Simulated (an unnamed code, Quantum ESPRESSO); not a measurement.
# Band line-up of the GaP/ZnS(110) superlattice, 5 + 5 layers, a = 5.37 Å, part 4 of 7

Wanted: the band alignment of the GaP/ZnS(110) superlattice, 5 + 5 layers, a = 5.37 Å.

Quantum ESPRESSO 7.5; plane-wave DFT, LDA, GBRV ultrasoft pseudopotentials; cross-check by the unnamed code with PAW datasets.

So far. Step 3 (Self-consistent run of bulk GaP): The run needed 9 iterations to bring the estimated error under 1e-07 Ry. Step 6 (Planar and running averages of bulk GaP): In a crystal the running mean should be flat; that of average.x keeps a ripple of 0.26 eV. The line-up therefore uses an exact Fourier window on the same potential.

## 8. Bands along a path of bulk ZnS

b.bands.in

```
&control
  prefix = 'b.bands'
  outdir = './out'
  pseudo_dir = './pseudo'
  calculation = 'bands'
/
&system
  ibrav = 0
  nat = 4
  ntyp = 2
  ecutwfc = 40
  ecutrho = 200
  occupations = 'smearing'
  smearing = 'fd'
  degauss = 0.002
  nbnd = 34
/
&electrons
  conv_thr = 1e-07
  mixing_beta = 0.5
  electron_maxstep = 120
/
ATOMIC_SPECIES
  Zn  65.3800  zn_lda_v1.uspp.F.UPF
  S   32.0600  s_lda_v1.4.uspp.F.UPF
CELL_PARAMETERS angstrom
  5.37000000000000 0.00000000000000 0.00000000000000
  0.00000000000000 3.79716341497176 0.00000000000000
  0.00000000000000 0.00000000000000 3.79716341497176
ATOMIC_POSITIONS crystal
  Zn  0.000000000000 0.000000000000 0.000000000000
  S   0.250000000000 0.500000000000 0.000000000000
  Zn  0.500000000000 0.500000000000 0.500000000000
  S   0.750000000000 0.000000000000 0.500000000000
K_POINTS crystal_b
6
  0.0000000000 0.0000000000 0.0000000000 20
  1.0000000000 0.0000000000 0.0000000000 1
  0.0000000000 0.0000000000 0.0000000000 20
  0.5000000000 0.0000000000 0.5000000000 1
  0.0000000000 0.0000000000 0.0000000000 20
  0.0000000000 0.5000000000 0.5000000000 1
```

The run is started by

```sh
cp -r out/b.save out/b.bands.save
cp out/b.xml out/b.bands.xml
OMP_NUM_THREADS=1 mpirun -n 4 pw.x -nk 4 -in b.bands.in > b.bands.out
```

Log:

```text
[banner, memory and clock lines left out]
Program PWSCF v.7.5 starts

          URL

     Atomic positions and unit cell read from directory:
     ./out/b.bands.save/

     Found identity + (  0.5000 -0.5000 -0.5000) symmetry
     This is a supercell, fractional translations are disabled
     Message from routine setup:
     using ibrav=0 with symmetry is DISCOURAGED, use correct ibrav instead

     G-vector sticks info

     bravais-lattice index     =            0
     lattice parameter (alat)  =      10.1478  a.u.
     unit-cell volume          =     522.5038 (a.u.)^3
     number of atoms/cell      =            4
     number of atomic types    =            2
     number of electrons       =        52.00
     number of Kohn-Sham states=           34
     kinetic-energy cutoff     =      40.0000  Ry
     charge density cutoff     =     200.0000  Ry
     Exchange-correlation=  SLA  PZ   NOGX NOGC
                           (   1   1   0   0   0   0   0)

     celldm(1)=  10.147829  celldm(2)=   0.000000  celldm(3)=   0.000000
     celldm(4)=   0.000000  celldm(5)=   0.000000  celldm(6)=   0.000000

     crystal axes: (cart. coord. in units of alat)
               a(1) = (   1.000000   0.000000   0.000000 )
               a(2) = (   0.000000   0.707107   0.000000 )
               a(3) = (   0.000000   0.000000   0.707107 )

     reciprocal axes: (cart. coord. in units 2 pi/alat)
               b(1) = (  1.000000  0.000000  0.000000 )
               b(2) = (  0.000000  1.414214  0.000000 )
               b(3) = (  0.000000  0.000000  1.414214 )

     PseudoPot. # 1 for Zn read from file:
     ./pseudo/zn_lda_v1.uspp.F.UPF
     Pseudo is Ultrasoft, Zval = 20.0
     Generated by new atomic code, or converted to UPF format
     Using radial grid of  943 points,  6 beta functions with:
                l(1) =   0
                l(2) =   0
                l(3) =   1
                l(4) =   1
                l(5) =   2
                l(6) =   2
     Q(r) pseudized with  8 coefficients,  rinner =    1.100   1.100   1.100
                                                       1.100   1.100

     PseudoPot. # 2 for S  read from file:
     ./pseudo/s_lda_v1.4.uspp.F.UPF
     Pseudo is Ultrasoft + core correction, Zval =  6.0
     Generated by new atomic code, or converted to UPF format
     Using radial grid of  907 points,  6 beta functions with:
                l(1) =   0
                l(2) =   0
                l(3) =   1
                l(4) =   1
                l(5) =   2
                l(6) =   2
     Q(r) pseudized with  8 coefficients,  rinner =    1.300   1.300   1.300
                                                       1.300   1.300

     atomic species   valence    mass     pseudopotential
     Zn               20.00    65.38000     Zn( 1.00)
     S                 6.00    32.06000     S ( 1.00)

      8 Sym. Ops. (no inversion) found

   Cartesian axes

     site n.     atom                  positions (alat units)
         1        Zn     tau(   1) = (   0.0000000   0.0000000   0.0000000  )
         2        S      tau(   2) = (   0.2500000   0.3535534   0.0000000  )
         3        Zn     tau(   3) = (   0.5000000   0.3535534   0.3535534  )
         4        S      tau(   4) = (   0.7500000   0.0000000   0.3535534  )

     number of k points=    63  Fermi-Dirac smearing, width (Ry)=  0.0020
                       cart. coord. in units 2pi/alat
        k(    1) = (   0.0000000   0.0000000   0.0000000), wk =   0.0317460
        k(    2) = (   0.0500000   0.0000000   0.0000000), wk =   0.0317460
        k(    3) = (   0.1000000   0.0000000   0.0000000), wk =   0.0317460
        k(    4) = (   0.1500000   0.0000000   0.0000000), wk =   0.0317460
        k(    5) = (   0.2000000   0.0000000   0.0000000), wk =   0.0317460
        k(    6) = (   0.2500000   0.0000000   0.0000000), wk =   0.0317460
        k(    7) = (   0.3000000   0.0000000   0.0000000), wk =   0.0317460
        k(    8) = (   0.3500000   0.0000000   0.0000000), wk =   0.0317460
        k(    9) = (   0.4000000   0.0000000   0.0000000), wk =   0.0317460
        k(   10) = (   0.4500000   0.0000000   0.0000000), wk =   0.0317460
        k(   11) = (   0.5000000   0.0000000   0.0000000), wk =   0.0317460
        k(   12) = (   0.5500000   0.0000000   0.0000000), wk =   0.0317460
        k(   13) = (   0.6000000   0.0000000   0.0000000), wk =   0.0317460
        k(   14) = (   0.6500000   0.0000000   0.0000000), wk =   0.0317460
        k(   15) = (   0.7000000   0.0000000   0.0000000), wk =   0.0317460
        k(   16) = (   0.7500000   0.0000000   0.0000000), wk =   0.0317460
        k(   17) = (   0.8000000   0.0000000   0.0000000), wk =   0.0317460
        k(   18) = (   0.8500000   0.0000000   0.0000000), wk =   0.0317460
        k(   19) = (   0.9000000   0.0000000   0.0000000), wk =   0.0317460
        k(   20) = (   0.9500000   0.0000000   0.0000000), wk =   0.0317460
        k(   21) = (   1.0000000   0.0000000   0.0000000), wk =   0.0317460
        k(   22) = (   0.0000000   0.0000000   0.0000000), wk =   0.0317460
        k(   23) = (   0.0250000   0.0000000   0.0353553), wk =   0.0317460
        k(   24) = (   0.0500000   0.0000000   0.0707107), wk =   0.0317460
        k(   25) = (   0.0750000   0.0000000   0.1060660), wk =   0.0317460
        k(   26) = (   0.1000000   0.0000000   0.1414214), wk =   0.0317460
        k(   27) = (   0.1250000   0.0000000   0.1767767), wk =   0.0317460
        k(   28) = (   0.1500000   0.0000000   0.2121320), wk =   0.0317460
        k(   29) = (   0.1750000   0.0000000   0.2474874), wk =   0.0317460
        k(   30) = (   0.2000000   0.0000000   0.2828427), wk =   0.0317460
        k(   31) = (   0.2250000   0.0000000   0.3181981), wk =   0.0317460
        k(   32) = (   0.2500000   0.0000000   0.3535534), wk =   0.0317460
        k(   33) = (   0.2750000   0.0000000   0.3889087), wk =   0.0317460
        k(   34) = (   0.3000000   0.0000000   0.4242641), wk =   0.0317460
        k(   35) = (   0.3250000   0.0000000   0.4596194), wk =   0.0317460
        k(   36) = (   0.3500000   0.0000000   0.4949747), wk =   0.0317460
        k(   37) = (   0.3750000   0.0000000   0.5303301), wk =   0.0317460
        k(   38) = (   0.4000000   0.0000000   0.5656854), wk =   0.0317460
        k(   39) = (   0.4250000   0.0000000   0.6010408), wk =   0.0317460
        k(   40) = (   0.4500000   0.0000000   0.6363961), wk =   0.0317460
        k(   41) = (   0.4750000   0.0000000   0.6717514), wk =   0.0317460
        k(   42) = (   0.5000000   0.0000000   0.7071068), wk =   0.0317460
        k(   43) = (   0.0000000   0.0000000   0.0000000), wk =   0.0317460
[...]
15.4227  15.4227

          k = 0.0000 0.0000 0.0000 (  2245 PWs)   bands (ev):

  -117.4509-117.4485 -72.0836 -72.0836 -72.0836 -72.0814 -72.0813 -72.0813
    -6.5260  -5.2015   0.1452   0.1862   0.1862   0.1862   0.5377   0.5377
     0.6945   0.6945   0.7735   0.9204   1.9968   4.4182   4.4182   6.7406
     6.7406   6.7406   8.6738   9.8852  10.6171  12.9412  12.9412  12.9413
    17.5582  18.3483

          k = 0.0000 0.0354 0.0354 (  2233 PWs)   bands (ev):

  -117.4509-117.4485 -72.0836 -72.0836 -72.0836 -72.0814 -72.0813 -72.0813
    -6.5192  -5.2013   0.1491   0.1852   0.1878   0.1878   0.5355   0.5383
     0.6937   0.6950   0.7724   0.9256   1.9962   4.4026   4.4041   6.6670
     6.7210   6.7210   8.7535   9.9253  10.6536  12.9041  12.9693  12.9693
    17.4810  18.2368

          k = 0.0000 0.0707 0.0707 (  2231 PWs)   bands (ev):

  -117.4509-117.4485 -72.0836 -72.0836 -72.0836 -72.0814 -72.0813 -72.0813
    -6.4989  -5.2009   0.1605   0.1822   0.1927   0.1927   0.5293   0.5401
     0.6914   0.6965   0.7690   0.9404   1.9944   4.3578   4.3635   6.4749
     6.6635   6.6636   8.9629  10.0435  10.7611  12.7977  13.0523  13.0523
    17.2742  17.9365

          k = 0.0000 0.1061 0.1061 (  2239 PWs)   bands (ev):

  -117.4509-117.4485 -72.0836 -72.0836 -72.0836 -72.0814 -72.0813 -72.0813
    -6.4655  -5.2002   0.1774   0.1786   0.2007   0.2007   0.5203   0.5434
     0.6877   0.6988   0.7632   0.9631   1.9914   4.2896   4.3016   6.2146
     6.5717   6.5718   9.2494  10.2336  10.9338  12.6354  13.1867  13.1867
    16.9806  17.5290

          k = 0.0000 0.1414 0.1414 (  2251 PWs)   bands (ev):

  -117.4509-117.4485 -72.0836 -72.0836 -72.0836 -72.0814 -72.0813 -72.0813
    -6.4193  -5.1993   0.1711   0.2018   0.2119   0.2119   0.5100   0.5485
     0.6827   0.7021   0.7547   0.9911   1.9875   4.2062   4.2255   5.9211
     6.4509   6.4510   9.5739  10.4865  11.1631  12.4331  13.3676  13.3676
    16.6315  17.0795

          k = 0.0000 0.1768 0.1768 (  2248 PWs)   bands (ev):

  -117.4509-117.4485 -72.0836 -72.0836 -72.0836 -72.0814 -72.0813 -72.0813
    -6.3611  -5.1983   0.1637   0.2261   0.2261   0.2283   0.4996   0.5559
     0.6768   0.7061   0.7435   1.0218   1.9828   4.1163   4.1435   5.6129
     6.3070   6.3071   9.9110  10.7911  11.4379  12.2061  13.5892  13.5892
    16.2488  16.5178

          k = 0.0000 0.2121 0.2121 (  2248 PWs)   bands (ev):

  -117.4509-117.4485 -72.0836 -72.0836 -72.0836 -72.0814 -72.0813 -72.0813
    -6.2917  -5.1973   0.1557   0.2433   0.2433   0.2555   0.4901   0.5662
     0.6703   0.7108   0.7292   1.0524   1.9778   4.0289   4.0637   5.2997
     6.1462   6.1463  10.2417  11.1342  11.7448  11.9669  13.8460  13.8460
    15.8512  15.9562

          k = 0.0000 0.2475 0.2475 (  2252 PWs)   bands (ev):

  -117.4509-117.4485 -72.0836 -72.0836 -72.0836 -72.0814 -72.0814 -72.0813
    -6.2122  -5.1964   0.1476   0.2631   0.2631   0.2805   0.4822   0.5801
     0.6637   0.7118   0.7161   1.0800   1.9730   3.9518   3.9934   4.9865
     5.9743   5.9743  10.5474  11.4977  11.7254  12.0656  14.1327  14.1328
    15.4203  15.4587

          k = 0.0000 0.2828 0.2828 (  2228 PWs)   bands (ev):

  -117.4509-117.4485 -72.0836 -72.0836 -72.0836 -72.0814 -72.0814 -72.0813
    -6.1240  -5.1957   0.1400   0.2855   0.2855   0.3004   0.4763   0.5977
     0.6577   0.6917   0.7218   1.1021   1.9689   3.8916   3.9387   4.6760
     5.7963   5.7964  10.8071  11.4896  11.8521  12.3719  14.4450  14.4450
    14.9420  15.1009

          k = 0.0000 0.3182 0.3182 (  2238 PWs)   bands (ev):

  -117.4509-117.4485 -72.0836 -72.0836 -72.0836 -72.0814 -72.0814 -72.0814
    -6.0287  -5.1953   0.1335   0.3099   0.3099   0.3132   0.4726   0.6181
     0.6532   0.6698   0.7278   1.1164   1.9662   3.8533   3.9041   4.3700
     5.6170   5.6171  10.9926  11.2731  12.1390  12.6128  14.5804  14.7790
    14.7790  14.8289

          k = 0.0000 0.3536 0.3536 (  2242 PWs)   bands (ev):

  -117.4509-117.4485 -72.0836 -72.0836 -72.0836 -72.0814 -72.0814 -72.0814
    -5.9281  -5.1951   0.1286   0.3176   0.3361   0.3361   0.4714   0.6335
     0.6512   0.6540   0.7340   1.1213   1.9652   3.8402   3.8922   4.0698
     5.4403   5.4403  10.9904  11.1783  12.2574  12.7095  14.4371  14.7219
    15.1317  15.1317

          k = 0.0000 0.3889 0.3889 (  2230 PWs)   bands (ev):

  -117.4509-117.4485 -72.0836 -72.0836 -72.0836 -72.0814 -72.0814 -72.0814
    -5.8244  -5.1953   0.1256   0.3132   0.3635   0.3635   0.4726   0.6181
     0.6529   0.6699   0.7402   1.1164   1.9662   3.7767   3.8533   3.9041
     5.2696   5.2696  10.8108  11.1954  12.1390  12.6128  14.5804  14.8290
    15.4409  15.5004

          k = 0.0000 0.4243 0.4243 (  2212 PWs)   bands (ev):

  -117.4508-117.4485 -72.0836 -72.0836 -72.0836 -72.0814 -72.0814 -72.0814
    -5.7202  -5.1957   0.1247   0.3004   0.3916   0.3916   0.4763   0.5977
     0.6599   0.6917   0.7462   1.1021   1.9689   3.4921   3.8916   3.9387
     5.1080   5.1081  10.6284  11.1647  11.8521  12.3719  14.9420  15.1009
    15.6172  15.8829

          k = 0.0000 0.4596 0.4596 (  2232 PWs)   bands (ev):

  -117.4508-117.4485 -72.0836 -72.0836 -72.0836 -72.0814 -72.0814 -72.0814
    -5.6180  -5.1964   0.1258   0.2805   0.4194   0.4194   0.4822   0.5801
     0.6739   0.7118   0.7519   1.0800   1.9730   3.2181   3.9518   3.9934
     4.9584   4.9584  10.4613  11.0916  11.4977  12.0656  15.4203  15.4587
    15.8719  16.2769

          k = 0.0000 0.4950 0.4950 (  2232 PWs)   bands (ev):

  -117.4508-117.4485 -72.0836 -72.0836 -72.0836 -72.0814 -72.0814 -72.0814
    -5.5208  -5.1973   0.1286   0.2555   0.4464   0.4464   0.4901   0.5662
     0.6962   0.7292   0.7572   1.0524   1.9778   2.9571   4.0289   4.0637
     4.8230   4.8230  10.3128  10.9964  11.1342  11.7448  15.8512  15.9562
    16.1755  16.6793

          k = 0.0000 0.5303 0.5303 (  2224 PWs)   bands (ev):

  -117.4508-117.4485 -72.0836 -72.0836 -72.0836 -72.0814 -72.0814 -72.0814
    -5.4316  -5.1983   0.1323   0.2284   0.4714   0.4714   0.4996   0.5559
     0.7281   0.7435   0.7619   1.0218   1.9828   2.7127   4.1163   4.1435
     4.7041   4.7042  10.1847  10.7911  10.8960  11.4379  16.2489  16.5007
    16.5178  17.0865

          k = 0.0000 0.5657 0.5657 (  2226 PWs)   bands (ev):

  -117.4508-117.4485 -72.0836 -72.0836 -72.0836 -72.0814 -72.0814 -72.0814
    -5.3534  -5.1993   0.1363   0.2018   0.4936   0.4937   0.5100   0.5485
     0.7547   0.7659   0.7695   0.9911   1.9875   2.4897   4.2062   4.2255
     4.6038   4.6039  10.0782  10.4865  10.8026  11.1631  16.6315  16.8216
    17.0818  17.4915

          k = 0.0000 0.6010 0.6010 (  2234 PWs)   bands (ev):

  -117.4508-117.4485 -72.0836 -72.0836 -72.0836 -72.0814 -72.0814 -72.0814
    -5.2890  -5.2002   0.1400   0.1785   0.5121   0.5122   0.5204   0.5434
     0.7631   0.7692   0.8177   0.9631   1.9914   2.2949   4.2896   4.3015
     4.5238   4.5238   9.9944  10.2336  10.7242  10.9338  16.9806  17.1131
    17.6233  17.8823

          k = 0.0000 0.6364 0.6364 (  2238 PWs)   bands (ev):

  -117.4508-117.4485 -72.0836 -72.0836 -72.0836 -72.0814 -72.0814 -72.0814
    -5.2411  -5.2009   0.1428   0.1605   0.5259   0.5261   0.5295   0.5401
     0.7688   0.7716   0.8667   0.9404   1.9944   2.1384   4.3578   4.3635
     4.4655   4.4656   9.9339  10.0435  10.6655  10.7611  17.2743  17.3490
    18.1052  18.2345

          k = 0.0000 0.6718 0.6718 (  2220 PWs)   bands (ev):

  -117.4508-117.4485 -72.0836 -72.0836 -72.0836 -72.0814 -72.0814 -72.0814
    -5.2115  -5.2013   0.1446   0.1491   0.5341   0.5348   0.5361   0.5383
     0.7721   0.7732   0.9053   0.9256   1.9962   2.0340   4.4026   4.4041
     4.4301   4.4301   9.8974   9.9253  10.6293  10.6536  17.4810  17.5040
    18.4640  18.4999

          k = 0.0000 0.7071 0.7071 (  2212 PWs)   bands (ev):

  -117.4508-117.4485 -72.0836 -72.0836 -72.0836 -72.0814 -72.0814 -72.0814
    -5.2015  -5.2015   0.1449   0.1455   0.5368   0.5377   0.5377   0.5386
     0.7730   0.7739   0.9204   0.9204   1.9968   1.9969   4.4181   4.4182
     4.4182   4.4184   9.8852   9.8852  10.6171  10.6171  17.5582  17.5583
    18.6034  18.6035

     XML data file, pseudopotentials, collected wavefunctions

```

Numbers from this step:

* valence top, on the run's zero: 6.741 eV
* conduction bottom, on the run's zero: 8.674 eV
* gap by band count: 1.933 eV

Band numbers count within the set of bands kept for display; the cell holds two formula units, so the X point along 001 folds onto the zone centre. The electronic bands at the labelled points (eV, zero at the Fermi level, which the smearing puts inside the gap; v1 is the highest filled band, c1 the lowest empty one):

```csv
point,v4,v3,v2,v1,c1,c2,c3,c4
L,-1.94,-1.94,-1.94,-1.94,2.09,2.09,5.71,5.71
Γ,-3.35,-1.03,-1.03,-1.03,0.90,2.11,2.85,5.17
X,-3.35,-3.35,-3.35,-3.35,2.11,2.11,2.85,2.85
```

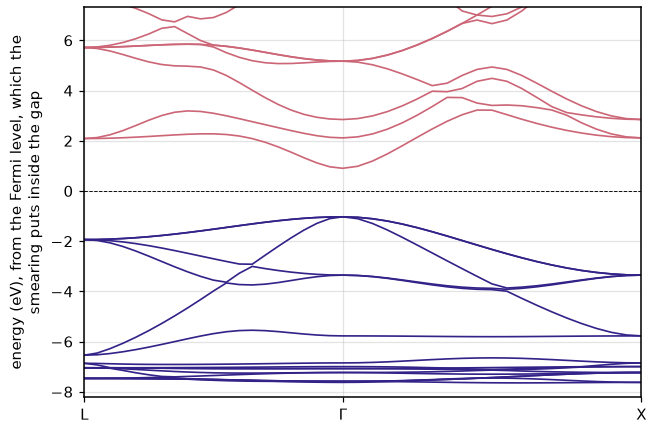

Electronic bands along the path; lines of filled and empty bands in two colours.

## 9. Potential by pp.x of bulk ZnS

b.pot.in

```
&inputpp
  prefix = 'b'
  outdir = './out'
  filplot = 'b.pot.dat'
  plot_num = 11
/
```

The run is started by

```sh
OMP_NUM_THREADS=1 mpirun -n 4 pp.x -in b.pot.in > b.pot.out
```

## 10. Planar and running averages of bulk ZnS

b.avg.in

```
1
b.pot.dat
1.0
40
3
7.1755989047
```

The run is started by

```sh
OMP_NUM_THREADS=1 average.x < b.avg.in > b.avg.out
```

Numbers from this step:

| Property | Result |
| --- | --- |
| average.x's running mean over the crystal, on the run's own zero | 3.572 eV |
| mean potential by an exact Fourier window over the crystal, on the run's own zero | 3.572 eV |

In a crystal the running mean should be flat; that of average.x keeps a ripple of 0.25 eV. The line-up therefore uses an exact Fourier window on the same potential.

[end of part 4 of 7]

[Logs are printed without paths, hosts, clocks, repeated set-up lines and the standing remarks that a program may print on its own settings, such as how far it seeks lower states.]

[Hosts, paths, dates, database ids (printed as entryN), source tags and the programs' standing remarks are cut or masked in the printed files.]

[Maps of the electrostatic potential energy from the unnamed code leave out the sawtooth potential of an applied field or a dipole correction, so their vacuum need not be flat; planar profiles and work functions include it.]
